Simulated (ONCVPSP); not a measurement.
# C: generating and testing an ONCV potential

Task: generate the file, and judge it by its errors in other configurations, its logarithmic derivatives, its ghosts and its cutoff.

The numbers are computed with ONCVPSP 4.0.1.1 (patched build) (PBE, scalar-relativistic, spin-unpolarised reference atom).

### 1 The atom and the settings

The settings as typed:

| Item | Value |
| --- | --- |
| element | carbon (C, Z = 6) |
| type | optimised norm-conserving Vanderbilt (ONCV) |
| frozen core | [He] |
| valence charge | 4 |
| reference configuration | 2s2 2p1.75 (charge +0.25) |
| partial waves | 2s: rc 1.15 bohr, ncon 3, nbas 7, qcut 4.6 1/bohr, 1 projector; 2p: rc 2.35 bohr, ncon 4, nbas 9, qcut 6.7 1/bohr, 2 projectors, debl 1.1 Ha |
| local potential | polynomial inside 1.15 bohr (lpopt 5, dvloc0 4 Ha) |
| core correction | Teter function fitted to the true core (icmod 2), fcfact 0.5 |

An earlier all-electron run gives the scale for the radii.

All-electron outer shells of the reference configuration (PBE, scalar-relativistic, ld1.x):

```json
{"shell": "1s", "level (eV)": "-276.61", "outermost node (bohr)": "–", "outermost maximum (bohr)": "0.17"}
{"shell": "2s", "level (eV)": "-16.46", "outermost node (bohr)": "0.38", "outermost maximum (bohr)": "1.20"}
{"shell": "2p", "level (eV)": "-7.89", "outermost node (bohr)": "–", "outermost maximum (bohr)": "1.19"}
```

### 2 Generating the potential

File C.dat:

```
# ATOM AND REFERENCE CONFIGURATION
# atsym  z   nc   nv     iexc    psfile
  C 6.00    1    2        4      upf
#
#   n    l    f
    1    0    2.00
    2    0    2.00
    2    1    1.75
#
# PSEUDOPOTENTIAL AND OPTIMIZATION
# lmax
    1
#
#   l,   rc,      ep,       ncon, nbas, qcut
    0    1.15    0.00    3    7    4.60
    1    2.35    0.00    4    9    6.70
#
# LOCAL POTENTIAL
# lloc, lpopt,  rc(5),   dvloc0
    4    5    1.15    4.00
#
# VANDERBILT-KLEINMAN-BYLANDER PROJECTORs
# l, nproj, debl
    0    1    1.40
    1    2    1.10
#
# MODEL CORE CHARGE
# icmod, fcfact, rcfact
    2    0.50    0.65
#
# LOG DERIVATIVE ANALYSIS
# epsh1, epsh2, depsh
   -2.00    5.00    0.02
#
# OUTPUT GRID
# rlmax, drl
    6.00    0.01
#
# TEST CONFIGURATIONS
# ncnf
    4
# nvcnf
#   n    l    f
    2
    2    0    2.00
    2    1    2.00
#
    2
    2    0    2.00
    2    1    1.00
#
    2
    2    0    2.00
    2    1    0.00
#
    2
    2    0    1.00
    2    1    3.00
#
```

Launch:

```bash
$ oncvpsp.x < C.dat > C.out
```

Output in C.out (without the consistency checks and plot data):

```text
ONCVPSP  (Optimized Norm-Conservinng Vanderbilt PSeudopotential)
scalar-relativistic version 4.0.1.1, modified

#   n    l    f        energy (Ha)
    1    0    2.00    -1.0165253E+01
    2    0    2.00    -6.0486059E-01
    2    1    1.75    -2.8989646E-01

Reference configufation results
  iterations    25
  all-electron total energy (Ha)   -3.77044791D+01

Begin loop to  construct optimized pseudo wave functions
and semi-local pseudopoentials for all angular momenta

Calculating optimized projector #   1

 for l=   0

    Fraction of norm inside rc  0.309735
    Optimizing pswf for qcut=   4.59 a_B^-1,  ecut=  10.52 Ha
    Residual kinetic energy error=  5.95D-03 Ha

    Energy error per electron        Cutoff
         Ha          eV             Ha
         0.01000     0.27211        8.81
         0.00100     0.02721       51.05
         0.00010     0.00272      109.62

   Wellstate for l =  1  n =  4
     eigenvalue =   0.8101
     asymptotic potential =   1.3101
     half-point radius =  5.7035

Calculating optimized projector #   1

 for l=   1

    Fraction of norm inside rc  0.798164
    Optimizing pswf for qcut=   6.69 a_B^-1,  ecut=  22.41 Ha
    Residual kinetic energy error=  1.71D-08 Ha

    Energy error per electron        Cutoff
         Ha          eV             Ha
         0.01000     0.27211        9.38
         0.00100     0.02721       12.78
         0.00010     0.00272       15.55
         0.00001     0.00027       17.90

Calculating optimized projector #   2

 for l=   1

    Fraction of norm inside rc  0.158575
    Optimizing pswf for qcut=   6.69 a_B^-1,  ecut=  22.41 Ha
    Residual kinetic energy error=  2.27D-07 Ha

    Energy error per electron        Cutoff
         Ha          eV             Ha
         0.01000     0.27211        9.95
         0.00100     0.02721       13.73
         0.00010     0.00272       16.77
         0.00001     0.00027       19.11

Construct Vanderbilt / Kleinmman-Bylander projectors

B matrix Hermiticity error, ll=   1
   1   2   -2.2848E-05

  Orthonormal projector coefficients -3.1600E+00 -3.9609E-01

Model core correction analysis
  based on d2Exc/dn_idn_j

d2excae - all-electron derivatives

   -5.284368D-02   -4.552376D-02
   -4.552831D-02   -4.279637D-02

d2excps - pseudofunction derivatives with no core correction

   -5.254049D-02   -4.774999D-02
   -4.775133D-02   -4.548030D-02

rms 2nd derivative error    2.073242E-03

amplitude prefactor, scale prefactor
   10.3701    1.1974

d2excps - pseudofunction derivatives with core correction

   -5.130530D-02   -4.787143D-02
   -4.787352D-02   -4.580957D-02

rms 2nd derivative error    2.369472E-03

Pseudoatom total energy   -5.298019

Diagnostic tests using Vanderbilt-Kleinman-Bylander pseudopotentials
  1 or more projectors used as specified by nproj input data

   l    rcore       rmatch      e in        delta e   norm test  slope test

   0   1.1507464   1.1856856  -0.6048606   0.0001092   1.0001535   0.9934836

   1   2.3590509   2.4306768  -0.2898965  -0.0000005   1.0000159   1.0000200
   1   2.3590509   2.4306768   0.8101035   0.0000055   1.0000357   1.0000357

 Testing for bound ghosts
   n   l    E NL Schr. Eq   E Basis Diag.   E Cutoff

   1   0       -0.604751       -0.573507     94.22

   2   1       -0.289897       -0.289535     70.99

 Testing for highly-localized positive-energy ghosts
       l    <radius>/rc     E Basis Diag.   E Cutoff

Test configuration 0

   n   l     f        eae           eps        diff
   1   0  2.0000  -10.16525289
   2   0  2.0000   -0.60486059   -0.60475139    1.09D-04
   2   1  1.7500   -0.28989646   -0.28989697   -5.07D-07

    Total energies and differences
      AE_ref= -3.77044791D+01  AE_tst= -3.77044791D+01  dif=  0.00D+00
      PS_ref= -5.29801888D+00  PS_tst= -5.29801888D+00  dif= -7.11D-15
      PSP excitation error=  7.11D-15

Test configuration 1

   n   l     f        eae           eps        diff
   1   0  2.0000  -10.04653975
   2   0  2.0000   -0.50533470   -0.50529698    3.77D-05
   2   1  2.0000   -0.19423794   -0.19469791   -4.60D-04

    Total energies and differences
      AE_ref= -3.77044791D+01  AE_tst= -3.77648101D+01  dif= -6.03D-02
      PS_ref= -5.29801888D+00  PS_tst= -5.35841928D+00  dif= -6.04D-02
      PSP excitation error=  6.94D-05

Test configuration 2

   n   l     f        eae           eps        diff
   1   0  2.0000  -10.59828850
   2   0  2.0000   -0.94660504   -0.94399620    2.61D-03
   2   1  1.0000   -0.62491307   -0.61936470    5.55D-03

    Total energies and differences
      AE_ref= -3.77044791D+01  AE_tst= -3.73656641D+01  dif=  3.39D-01
      PS_ref= -5.29801888D+00  PS_tst= -4.96079668D+00  dif=  3.37D-01
      PSP excitation error=  1.59D-03

Test configuration 3

   n   l     f        eae           eps        diff
   1   0  2.0000  -11.33875003
   2   0  2.0000   -1.48389780   -1.46800479    1.59D-02

    Total energies and differences
      AE_ref= -3.77044791D+01  AE_tst= -3.64779494D+01  dif=  1.23D+00
      PS_ref= -5.29801888D+00  PS_tst= -4.08889902D+00  dif=  1.21D+00
      PSP excitation error=  1.74D-02

Test configuration 4

   n   l     f        eae           eps        diff
   1   0  2.0000  -10.08204617
   2   0  1.0000   -0.52188039   -0.52334620   -1.47D-03
   2   1  3.0000   -0.20992004   -0.21141106   -1.49D-03

    Total energies and differences
      AE_ref= -3.77044791D+01  AE_tst= -3.74532557D+01  dif=  2.51D-01
      PS_ref= -5.29801888D+00  PS_tst= -5.04712084D+00  dif=  2.51D-01
      PSP excitation error=  3.25D-04
```

It took 2.8 s on 1 thread of Intel Xeon Platinum 8259CL at 2.50GHz, shared host.

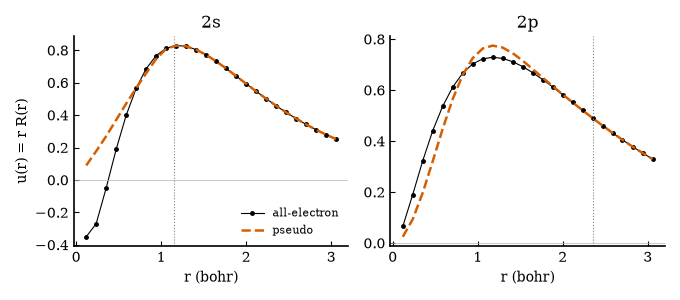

Bound waves of the atom and their pseudo partners (2s, 2p), with the matching radii dotted. The curves join 26 sampled radii.

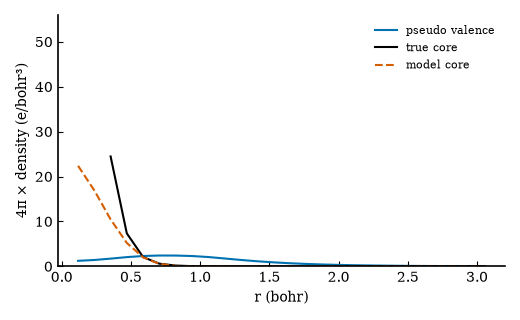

Valence density, true core and model core. The true core is left out near the nucleus, where the program caps it.

### 3 The configuration tests of the same run

Energies count from the reference configuration 2s2 2p1.75; the error is all-electron less pseudo.

```tsv
valence configuration	charge	ΔE all-electron (eV)	error AE − PS (meV)
2s2 2p2	0	-1.642	+1.9
2s2 2p1	+1	9.220	+43
2s2 2p0	+2	33.375	+473
2s1 2p3	0	6.836	+8.8
```

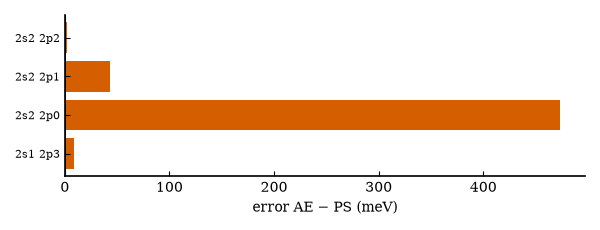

Error of the potential in each test configuration.

### 4 Does it scatter like the atom?

Taken from the files of the generation run. The phase is arctan(r·R′/R) of the radial function R, unwrapped, with energies in Ha. A pole is an energy at which the radial function vanishes at the test radius. The pseudo phase is shifted by a multiple of π to meet the all-electron one at the reference energy. Levels narrower than the energy grid can be missing from the poles. The last column is the largest difference on the grid between −0.5 and +0.5 Ha.

| channel | radius (bohr) | reference (Ha) | poles AE | poles PS | window around the reference with phases within 0.05 rad (Ha) | largest difference near zero (rad) |
| --- | --- | --- | --- | --- | --- | --- |
| s | 1.16 | -0.60 | 3.68 | 1.94 | -1.6 to 0.7 | 0.029 |
| p | 2.39 | -0.29 | -0.03, 2.72 | -0.03, 2.75 | below 3.9 | 0.000 |

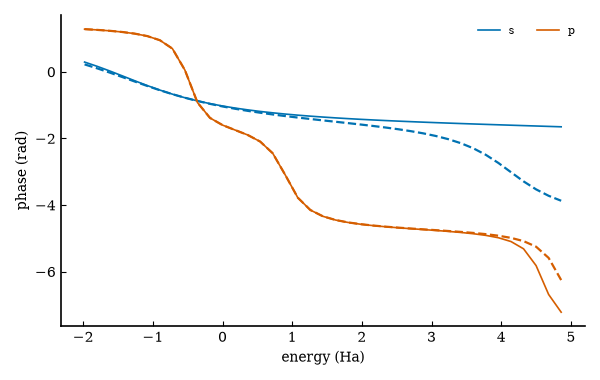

Phases by channel: all-electron solid, pseudo dashed.

### 5 Plane-wave cutoff and ghosts

Read off the output, the cutoffs (Ha) at which the residual kinetic energy of the hardest occupied pseudo-wave falls to 1 and 0.1 mHa per electron: 51 Ha and 110 Ha.

The program's own ghost test: no bound ghost flagged; no localised positive-energy state flagged.

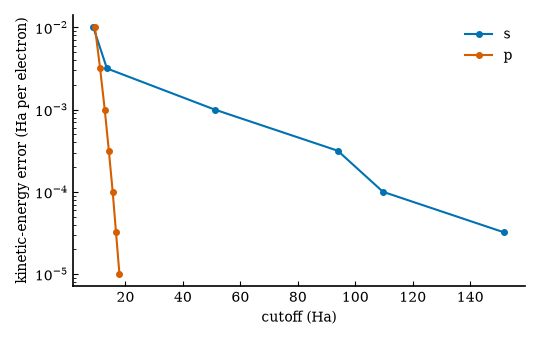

Convergence profile of the first projector's wave in each channel.

### 6 Results

| quantity | value |
| --- | --- |
| cutoffs for 1 and 0.1 mHa per electron, occupied waves | 51 Ha and 110 Ha |
| bound ghosts | none found |
| GHOST(+) flags | none at low energy |
| largest test error (AE − PS) | +473 meV, for 2s2 2p0 |
| largest phase difference near zero energy, channels read | 0.029 rad |
| rms error of d²Exc/dn², without and with the model core | 2.07 and 2.37 mHa |

What this shows: The worst unpolarised test, 2s2 2p0, is off by 473 meV on 33.4 eV; by total energies transferability rates as poor. The potential is hard: the looser tolerance needs 51 Ha. At the looser tolerance the 2s wave is the slowest; 2p needs 13 Ha. No bound ghost shows below the valence levels. Near zero energy the phases of the channels with partial waves agree within 0.029 rad.
